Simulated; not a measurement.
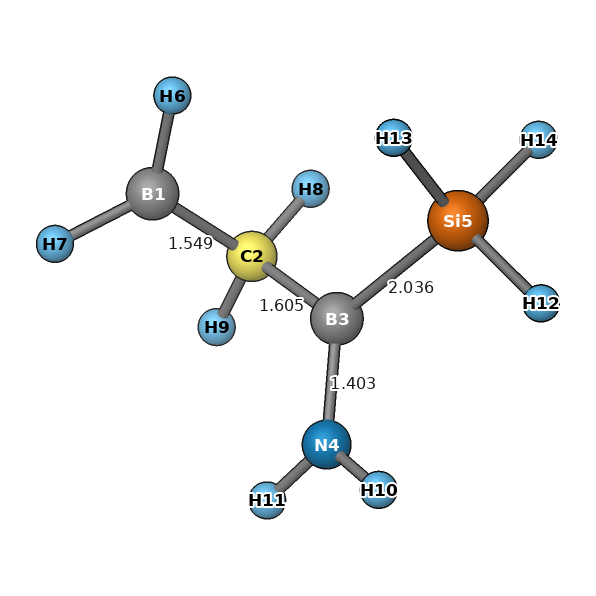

The numbers beside the sticks are distances in Å. Sticks don't show bond order. The computed structure is the end point of a PBE-D4/def2-SVP optimisation. No frequency run is at hand to confirm it as a minimum.

Which of the marked bonds are single, double, triple or aromatic?

Answer. B1–C2 single; C2–B3 single; B3–N4 single; B3–Si5 single.

Give the structure as SMILES.

Answer. BCB(N)[SiH3]

Time and hardware: the run behind this (14 atoms in its input) took 21 s on 4 threads of Intel Xeon Platinum 8581C. The host was shared, and the program was a development build.
